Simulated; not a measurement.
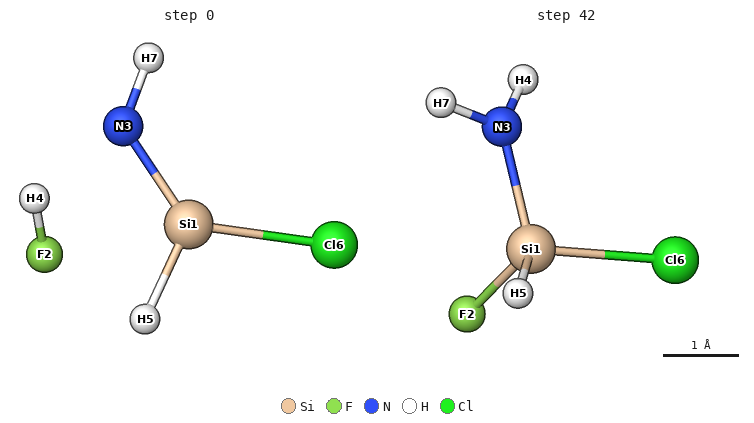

The structure of SiNH3ClF before (left) and after (right) a relaxation, at one scale.

The picture is a ball-and-stick view, seen at a tilt.

The run was meant to prepare an end point of a later path (reaction) calculation, from a guessed geometry; whether the relaxed structure still is that end point isn't judged here.

The calculation used an electronic-structure code, UKS PBE0/6-31G*. Settings: collinear spin; force threshold 0.03 eV/Å; at most 50 steps.

### What changed between the two?

The energy falls by 87.9 kcal/mol in 36 accepted moves (42 points after the start). The largest force component goes from 1.2 to 0.0048 eV/Å. The line search rejected the trial steps at points 18, 29, 32, 35, 38, 41 of the run, counted from 0. The forces were under the threshold at step 39 (counted from 0), but the run went on from there. The largest move after the best rigid fit is that of H4, 2.25 Å. By element the largest moves are H 2.25 Å, F 1.20 Å, Cl 0.85 Å, Si 0.79 Å, N 0.51 Å. Near-neighbour distances that change, for instance: F2–H4 0.920 → 3.272 Å, Si1–F2 2.976 → 1.606 Å, N3–H4 2.315 → 1.011 Å, Si1–N3 1.595 → 1.697 Å. New bonds form, among them: N3–H4 (2.31 → 1.01 Å), Si1–F2 (2.98 → 1.61 Å). Bonds break, among them: F2–H4 (0.92 → 3.27 Å). Bond angles that change, for instance: N3–Si1–Cl6 130.4° → 107.4°, N3–Si1–H5 119.8° → 110.1°, Si1–N3–H7 124.5° → 120.8°.

Limits of the set-up: the start holds two separate molecules, 2.3 Å apart at their closest, whose relative position is a soft coordinate and is computed without a dispersion correction.

Time and hardware: the PBE0/6-31G* relaxation behind this (7 atoms in its input) took 1.9 min (wall time) on 2 threads of Arm Neoverse V1, with a peak memory of 0.2 GiB. Command: `dft run input.yaml --threads 2 --pin off --max-ram 3072MiB --backend cpu --events-out ev --progress --plain --runs-dir out`. The host was shared, and the program was a development build.
